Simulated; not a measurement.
Run report: Cd₂SeS, single-point calculation (part 1 of 2)

Cd₂SeS (P-4m2, 4 atoms in the cell), computed with DFT, HSE06, plane waves, PAW, no spin polarisation (unnamed code).

The structure was built on a prototype by a generator; it need not be a known phase. The geometry comes from this level: r2SCAN. Figures and captions count atoms from 1; the log counts them from 0 in places.

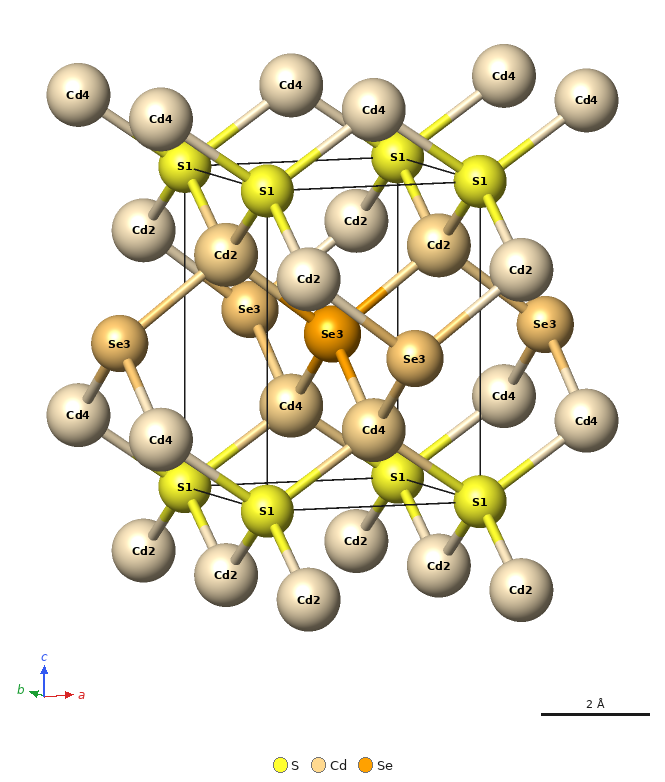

Fig. 1: The input geometry (ball-and-stick view of the cell of the calculation, seen slightly off an axis; neighbours outside the cell are drawn fainter; atoms are numbered from 1 in the order of the input). An atom can appear more than once, as a periodic image. Near neighbours in the periodic cell (some may lie outside the picture): S has 4 Cd at 2.56 Å; Cd has 2 S at 2.56 Å and 2 Se at 2.64 Å; Se has 4 Cd at 2.64 Å.

Key numbers:

| quantity | value |
| --- | --- |
| outcome | converged |
| space group (tolerance 0.01 Å) | P-4m2 (115) |
| electrons treated | 62 |
| free energy | −22892.2820 eV |
| Fermi energy | 6.326 eV |
| gap on the k-point mesh | 1.73 eV |
| pressure | 0.28 GPa |
| largest force (length of the vector) | 0.010 eV/Å |
| hardware | 4 threads of Arm Neoverse V2, 24 GiB of memory available, shared host |
| wall time | 28 s (CPU time 1.7 min) |
| peak memory | 1.4 GiB |

Notes:

Warnings of the run: the exchange loop's threshold is looser than advised for the stress; the SCF threshold is looser than advised for the printed stress.

Input:
```yaml
crystal:
  lattice:
    - [4.2477476872, 0.0, 0.0]
    - [0.0, 4.2477476872, 0.0]
    - [0.0, 0.0, 6.001067992]
  atoms:
    - { symbol: S, position: [0.0, 0.0, 0.0] }
    - { symbol: Cd, position: [0.0, 0.5, 0.7619663861] }
    - { symbol: Se, position: [0.5, 0.5, 0.5] }
    - { symbol: Cd, position: [0.5, 0.0, 0.2380336139] }
kpoints:
  mp_grid: { grid: [4, 4, 2] }
  band_path:
    path:
      - [0.0, 0.0, 0.0]
      - [0.0, 0.5, 0.0]
      - [0.5, 0.5, 0.0]
      - [0.0, 0.0, 0.5]
      - [0.0, 0.5, 0.5]
      - [0.5, 0.5, 0.5]
    npoints: 1
hamiltonian:
  xc: hse06
scf:
  occupations: { method: fixed }
  n_extra_bands: 5
output:
  forces: true
  stress: true
  eigenvalues: true
```

Launch command:
```bash
dft run input.yaml --threads 4 --pin off --max-ram 3686MiB --backend cpu --events-out ev --progress --plain --runs-dir out
```

The program's output:
```
Warning: output.stress: scf.convergence.dr2_threshold = 1e-7 eV (the SCF's general default) is looser than the 4e-10 eV advised for a printed stress (1e-10 eV for each atom of the cell: 4). What an SCF threshold leaves in a stress goes as its square root, and in the free energy as the threshold itself, and one threshold admits the most on a small cell: of the crystals measured, under no hybrid functional and no lock of the moments, on runs that ended without the residual-converged pass, on stresses that held no estimate of that error, the worst erred by over 100 MPa in a component at 1e-7 eV an atom and by under 5 at 1e-10. Set scf.convergence.dr2_threshold to 4e-10 eV or tighter. The threshold is an SCF's pass mark: one that does not reach it within its budget of iterations ends unconverged, or closes short of it on a stop that the run arms, and scf.convergence.dr2_threshold's page says what that costs each kind of run
Warning: output.stress: scf.exx.energy_threshold = 1e-6 eV is looser than the 4e-8 eV advised for a stress under a hybrid functional (1e-8 eV for each atom of the cell: 4). Every SCF of the exchange loop can meet its threshold on dr2 while the loop round them stops early: no threshold on dr2 bounds what that leaves in the stress. Set scf.exx.energy_threshold to 4e-8 eV or tighter. The threshold is the loop's pass mark: a loop that does not reach it within its budget of cycles ends unconverged, and scf.exx.energy_threshold's page has the law
scf.n_extra_bands = 5 over 31 filled bands (N_el = 62.0): the run solves 36 bands
Engine: dft, aarch64-unknown-linux-gnu
Pseudopotentials: kind: paw
Pseudopotential: S, paw, valence charge 6, recommended cutoff 420 eV (normal), S.paw
Pseudopotential: Cd, paw, valence charge 20, recommended cutoff 420 eV (normal), Cd.paw
Pseudopotential: Se, paw, valence charge 16, recommended cutoff 420 eV (normal), Se.paw
Functional definition: HSE06
  parameter a = 0.25
  parameter omega = 0.11/bohr
  exchange = pbe_x - a*pbe_x_sr(omega) + a*exact_x_sr(omega)
  correlation = pbe_c
davidson cushion auto → on  (no smearing: the cushion is to keep the highest requested band from converging to the state above it; pin scf.eigensolver.cushion to override)
Crystal: 4 atoms, lattice volume = 108.279 Å³
Basis set: ecut = 420 eV, 2101 PW (Γ), exchange–correlation on 60×60×90 points (8 copies of the dense FFT grid, shifted against one another)
Bands: 36, of which v1, the nominal top of the filled ones, is band 31 counted from 1 (30 counted from 0)
Symmetry: 8 space group operations
Space group: P-4m2 (ITA 115), of the structure as read, at distance tolerance 4.8e-5 Å
k-points: 12 of 32
Non-local potential: S, projectors of the file, l = 0: 2, l = 1: 2, l = 2: 2
Non-local potential: Cd, projectors of the file, l = 0: 3, l = 1: 2, l = 2: 2, l = 3: 1
Non-local potential: Se, projectors of the file, l = 0: 2, l = 1: 2, l = 2: 3, l = 3: 1
PAW form: soft (Blöchl's): semilocal exchange-correlation on the pseudo side does not see the compensation charge
PAW frozen core: S, regenerated for the run's functional, and the local potential with it (the file was generated under x = pbe(κ = 0.804, μ = 0.2195149727645171), c = pbe(β = 0.06672455060314922))
PAW frozen core: Cd, regenerated for the run's functional, and the local potential with it (the file was generated under x = pbe(κ = 0.804, μ = 0.2195149727645171), c = pbe(β = 0.06672455060314922))
PAW frozen core: Se, regenerated for the run's functional, and the local potential with it (the file was generated under x = pbe(κ = 0.804, μ = 0.2195149727645171), c = pbe(β = 0.06672455060314922))
PAW one-centre angular grid: S, 110 points (default); XC on 64 Gauss nodes
PAW one-centre angular grid: Cd, 590 points (default); XC on 64 Gauss nodes
PAW one-centre angular grid: Se, 590 points (default); XC on 64 Gauss nodes
Initial density: superposition of atomic densities (neutral atoms: chi_scale 0, normalization atom), corrected by the library's trained network
Initial wavefunctions: pseudopotential atomic-orbital guess
Functional: x = pbe(κ = 0.804, μ = 0.2195149727645171), c = pbe(β = 0.06672455060314922), warm-up for x = pbe(κ = 0.804, μ = 0.2195149727645171) + 0.25 (exact − pbe) at short range (hse, ω = 0.20786987370883472 Å⁻¹), c = pbe(β = 0.06672455060314922); HSE06 as pw.x's `hse` composes it (authors' and Libxc's form: `xc: wpbeh`)
SCF iter   1: F=—  HF=-22882.548923 eV  |F-HF|=—  |Δ(HF+E_count)|=         —  Δρ=9.95e-4  dr2=1.12e-3  ethr=1.77e-3  ⟨swp⟩=9.2  Hψ=1896  notcnv=0
preconditioner: auto → none  [insulator: Δε(μ)=0.755 eV  Ē_g=11.128 eV  n_scr=28 (ndim 8)  ℏωp=21.4 eV  f_vac=0.176]
iter 2 solved again at ethr=6.95e-8 eV; its pass at ethr=1.80e-6 eV (dr2=4.31e-5 eV) is discarded
SCF iter   2: F=-22882.549121 eV  HF=-22882.549047 eV  |F-HF|=7.45e-5  |Δ(HF+E_count)|=   1.24e-4  Δρ=2.36e-4  dr2=4.30e-5  ethr=6.95e-8  ⟨swp⟩=2.5  Hψ=2511  notcnv=0  defer=2
SCF 1 stopped early in 2 iterations: F = -22882.549121 eV  dr2 = 4.30e-5
  greatest PAW one-centre occupation: 1.000 electrons in one spin orbital (limit 2), on the Cd atom at site 1 (counted from 0), in its partial waves of l = 0
Initial density: handed on by an earlier stage of this run
Initial wavefunctions: those handed on with the density
Functional: x = pbe(κ = 0.804, μ = 0.2195149727645171) + 0.25 (exact − pbe) at short range (hse, ω = 0.20786987370883472 Å⁻¹), c = pbe(β = 0.06672455060314922); HSE06 as pw.x's `hse` composes it (authors' and Libxc's form: `xc: wpbeh`)
Exchange kernel: α = 0.2500, screened, ω = 0.2079 Å⁻¹, Wigner–Seitz truncation, v(0) = 1018.4978 eV·Å³, q-mesh 4×4×2, nearest image of the exchange supercell L = 12.00 Å, pair-density grid 20×20×27, without the augmentation charges, whose exchange is taken in its separable form by FFT convolution over the k-point mesh (sized by the pseudopotential files, 30×30×45 at the most), smooth part of the exact exchange by density-matrix convolution
Frozen-core exchange: fock
SCF iter   1: F=—  HF=-22892.279870 eV  |F-HF|=—  |Δ(HF+E_count)|=         —  Δρ=6.41e-3  dr2=3.61e-2  ethr=6.93e-7  ⟨swp⟩=7.1  Hψ=2162  notcnv=0
preconditioner: auto → none  [insulator: Δε(μ)=1.697 eV  Ē_g=13.079 eV  n_scr=28 (ndim 8)  ℏωp=21.4 eV  f_vac=0.176]
SCF iter   2: F=—  HF=-22892.266260 eV  |F-HF|=—  |Δ(HF+E_count)|=   1.36e-2  Δρ=2.39e-3  dr2=4.12e-3  ethr=6.93e-7  ⟨swp⟩=4.1  Hψ=1724  notcnv=0
SCF iter   3: F=—  HF=-22892.281838 eV  |F-HF|=—  |Δ(HF+E_count)|=   1.56e-2  Δρ=1.60e-3  dr2=1.78e-3  ethr=6.93e-7  ⟨swp⟩=4.1  Hψ=1612  notcnv=0
SCF iter   4: F=—  HF=-22892.281491 eV  |F-HF|=—  |Δ(HF+E_count)|=   3.47e-4  Δρ=4.81e-4  dr2=1.58e-4  ethr=6.93e-7  ⟨swp⟩=3.0  Hψ=1267  notcnv=0
SCF iter   5: F=—  HF=-22892.281780 eV  |F-HF|=—  |Δ(HF+E_count)|=   2.89e-4  Δρ=1.60e-4  dr2=3.48e-5  ethr=1.98e-7  ⟨swp⟩=3.8  Hψ=1172  notcnv=0
SCF iter   6: F=-22892.281769 eV  HF=-22892.281770 eV  |F-HF|=1.34e-6  |Δ(HF+E_count)|=   1.01e-5  Δρ=3.33e-5  dr2=4.77e-6  ethr=5.10e-8  ⟨swp⟩=3.0  Hψ=1150  notcnv=0
SCF 2 stopped early in 6 iterations: F = -22892.281769 eV  dr2 = 4.77e-6
  Residual-converged pass: ⟨swp⟩=3.7  Hψ=1470  notcnv=0  max |occ|·‖R‖ = 6.5e-6 eV (tolerance 6.7e-6 eV)  dr2=4.78e-6  dr2_onsite=1.46e-7  max |Δocc| = 0.0e0
  greatest PAW one-centre occupation: 1.001 electrons in one spin orbital (limit 2), on the Cd atom at site 3 (counted from 0), in its partial waves of l = 1
hybrid outer 1: dexx = +1.854e-2 eV, tail = 9.18e-5 eV
Exchange kernel: α = 0.2500, screened, ω = 0.2079 Å⁻¹, Wigner–Seitz truncation, v(0) = 1018.4978 eV·Å³, q-mesh 4×4×2, nearest image of the exchange supercell L = 12.00 Å, pair-density grid 20×20×27, without the augmentation charges, whose exchange is taken in its separable form by FFT convolution over the k-point mesh (sized by the pseudopotential files, 30×30×45 at the most), smooth part of the exact exchange by density-matrix convolution
Frozen-core exchange: fock
SCF iter   1: F=—  HF=-22892.282021 eV  |F-HF|=—  |Δ(HF+E_count)|=         —  Δρ=4.87e-5  dr2=6.78e-7  ethr=7.40e-7  ⟨swp⟩=3.0  Hψ=1022  notcnv=0
preconditioner: auto → none  [insulator: Δε(μ)=1.734 eV  Ē_g=13.023 eV  n_scr=28 (ndim 8)  ℏωp=21.4 eV  f_vac=0.180]
SCF iter   2: F=—  HF=-22892.282021 eV  |F-HF|=—  |Δ(HF+E_count)|=   4.52e-7  Δρ=2.10e-5  dr2=2.93e-7  ethr=9.97e-10  ⟨swp⟩=4.0  Hψ=1558  notcnv=0
SCF iter   3: F=—  HF=-22892.282021 eV  |F-HF|=—  |Δ(HF+E_count)|=   5.42e-8  Δρ=9.35e-6  dr2=8.19e-8  ethr=3.75e-10  ⟨swp⟩=3.0  Hψ=1118  notcnv=0
SCF iter   4: F=—  HF=-22892.282022 eV  |F-HF|=—  |Δ(HF+E_count)|=   4.17e-7  Δρ=4.69e-6  dr2=4.03e-8  ethr=4.79e-11  ⟨swp⟩=4.5  Hψ=1494  notcnv=0  defer=1
SCF iter   5: F=—  HF=-22892.282022 eV  |F-HF|=—  |Δ(HF+E_count)|=   9.61e-9  Δρ=2.51e-6  dr2=1.51e-8  ethr=4.79e-11  ⟨swp⟩=4.0  Hψ=1128  notcnv=0
SCF iter   6: F=-22892.282022 eV  HF=-22892.282022 eV  |F-HF|=1.60e-10  |Δ(HF+E_count)|=   4.47e-9  Δρ=4.89e-7  dr2=4.79e-10  ethr=2.13e-11  ⟨swp⟩=3.0  Hψ=1064  notcnv=0
SCF 3 converged in 6 iterations: F = -22892.282022 eV  dr2 = 4.79e-10
  Residual-converged pass: ⟨swp⟩=3.0  Hψ=1155  notcnv=0  max |occ|·‖R‖ = 5.3e-7 eV (tolerance 6.3e-7 eV)  dr2=4.81e-10  dr2_onsite=6.57e-11  max |Δocc| = 0.0e0
  greatest PAW one-centre occupation: 1.001 electrons in one spin orbital (limit 2), on the Cd atom at site 1 (counted from 0), in its partial waves of l = 1
```

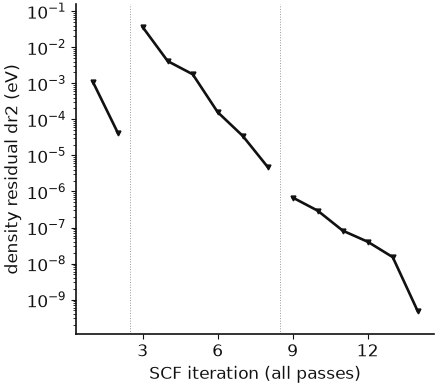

Fig. 2: Convergence of the self-consistent field: density residual dr2 against the SCF iteration. The run starts with a semilocal functional; after that each stretch between dotted lines is one SCF of the hybrid functional between two exact rebuilds of the exchange operator by the outer loop. Early passes are stopped at a loose threshold. The passes take 2, 6 and 6 iterations.
